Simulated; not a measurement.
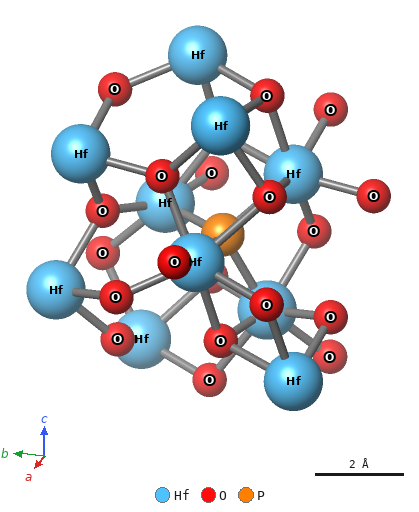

Starting structure of a defect cell of composition Hf32O63P. The picture is a ball-and-stick view of the atoms within 4.2 Å of the atom that moves most (axes of the cell of the calculation (origin shifted)), seen from a free direction.

Method: DFT, PBEsol, PAW, plane waves.

Settings: plane-wave cutoff 420 eV; k-point mesh 1 × 1 × 1; mesh shifted by (0.25, 0.25, 0.25); collinear spin; atoms relaxed in a fixed cell; force threshold 0.03 eV/Å; at most 80 steps.

```
CELL_PARAMETERS angstrom
10.45658 0.00000 0.00000
0.00000 10.03455 0.00000
0.00000 0.00000 10.08314
ATOMIC_POSITIONS crystal
Hf 0.01351 0.13238 0.12347
Hf 0.01616 0.13661 0.62556
Hf 0.01323 0.63628 0.12395
Hf 0.01582 0.63598 0.62270
Hf 0.51802 0.13183 0.12299
Hf 0.51585 0.13249 0.62108
Hf 0.51928 0.63178 0.12216
Hf 0.51143 0.63184 0.62306
Hf 0.48253 0.37189 0.37439
Hf 0.47749 0.36691 0.87194
Hf 0.48713 0.87070 0.37339
Hf 0.48499 0.86736 0.87314
Hf 0.98327 0.36337 0.37640
Hf 0.98035 0.36446 0.87483
Hf 0.98231 0.86571 0.37583
Hf 0.98110 0.86585 0.87279
Hf 0.26535 0.36969 0.12322
Hf 0.26574 0.36970 0.62304
Hf 0.26994 0.86277 0.12193
Hf 0.26426 0.86754 0.62718
Hf 0.76939 0.36514 0.12307
Hf 0.76607 0.36572 0.62316
Hf 0.76484 0.86511 0.12387
Hf 0.76893 0.86663 0.62411
Hf 0.23166 0.13152 0.37668
Hf 0.23219 0.13429 0.87425
Hf 0.23305 0.63553 0.37115
Hf 0.23601 0.63195 0.87477
Hf 0.72799 0.13706 0.37274
Hf 0.73325 0.13489 0.87458
Hf 0.72968 0.63136 0.37679
Hf 0.73565 0.63697 0.87229
O 0.18439 0.03406 0.05410
O 0.18551 0.03835 0.55457
O 0.18471 0.53755 0.05508
O 0.18437 0.53577 0.55458
O 0.68455 0.03715 0.05233
O 0.68569 0.03795 0.55539
O 0.68570 0.53535 0.05731
O 0.68188 0.53457 0.55809
O 0.31460 0.46456 0.30374
O 0.31829 0.46285 0.80621
O 0.31198 0.96673 0.30711
O 0.31844 0.96056 0.80331
O 0.81415 0.46444 0.30409
O 0.81702 0.46638 0.80470
O 0.81757 0.96567 0.30923
O 0.81202 0.96063 0.80714
O 0.43504 0.46394 0.05440
O 0.43455 0.46088 0.55604
O 0.43446 0.96149 0.05523
O 0.43559 0.96563 0.55385
O 0.92927 0.46366 0.05612
O 0.93666 0.46616 0.55732
O 0.93333 0.96123 0.05530
O 0.93473 0.96197 0.55570
O 0.06807 0.03848 0.30221
O 0.06526 0.03653 0.80648
O 0.06550 0.53660 0.30779
O 0.06700 0.54010 0.80383
O 0.56520 0.03174 0.30443
O 0.56296 0.03205 0.80371
O 0.56382 0.53410 0.30613
O 0.56276 0.53748 0.80594
O 0.38512 0.22999 0.24950
O 0.38532 0.22812 0.75288
O 0.38426 0.73258 0.24677
O 0.38316 0.73302 0.74591
O 0.88377 0.23029 0.25378
O 0.87964 0.22583 0.75050
O 0.88206 0.73310 0.24947
O 0.88026 0.73269 0.74756
O 0.13332 0.27038 0.25020
O 0.13536 0.26935 0.74942
O 0.13195 0.76815 0.24736
O 0.13216 0.77417 0.74528
O 0.63348 0.27093 0.25104
O 0.63370 0.27255 0.74926
O 0.63435 0.77037 0.24535
O 0.63248 0.77400 0.74759
O 0.11889 0.27304 0.49610
O 0.11481 0.26903 0.00069
O 0.11556 0.76572 0.49853
O 0.11838 0.77027 0.00142
O 0.61701 0.27056 0.00089
O 0.61892 0.77153 0.49903
O 0.61830 0.76978 0.00078
O 0.36390 0.22853 0.50086
O 0.36634 0.22820 0.99670
O 0.36787 0.72916 0.49606
O 0.36909 0.73270 0.00049
O 0.86642 0.23145 0.49651
O 0.86384 0.22766 0.99556
O 0.86656 0.72944 0.49892
O 0.86581 0.73083 0.00384
P 0.61401 0.27137 0.49949
```

Question: Predict the outcome.

Answer: Over 12 geometry steps the energy falls by 5.213 eV per cell of the calculation. The largest force component goes from 6.2 to 0.025 eV/Å. P96 moves most: 0.40 Å along [−1 3 2]. By element the largest moves are P 0.40 Å, Hf 0.35 Å, O 0.25 Å. The cell stays as it was. Near-neighbour distances that change, for instance: Hf6–Hf9 3.476 → 3.983 Å, Hf29–P96 2.207 → 2.641 Å, Hf8–P96 3.973 → 3.592 Å, Hf6–P96 2.121 → 2.463 Å. Bond angles that change, for instance: Hf9–P96–Hf22 126.3° → 140.1°, Hf6–P96–Hf29 101.2° → 88.4°, Hf9–P96–Hf29 107.2° → 95.1°. The run took 18 s on 1 × NVIDIA GB200 with 8 threads of Arm Neoverse-V2, peak memory 2.3 GiB.

The end point in the same view:

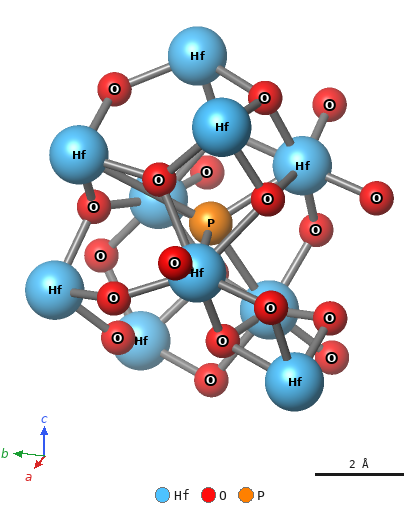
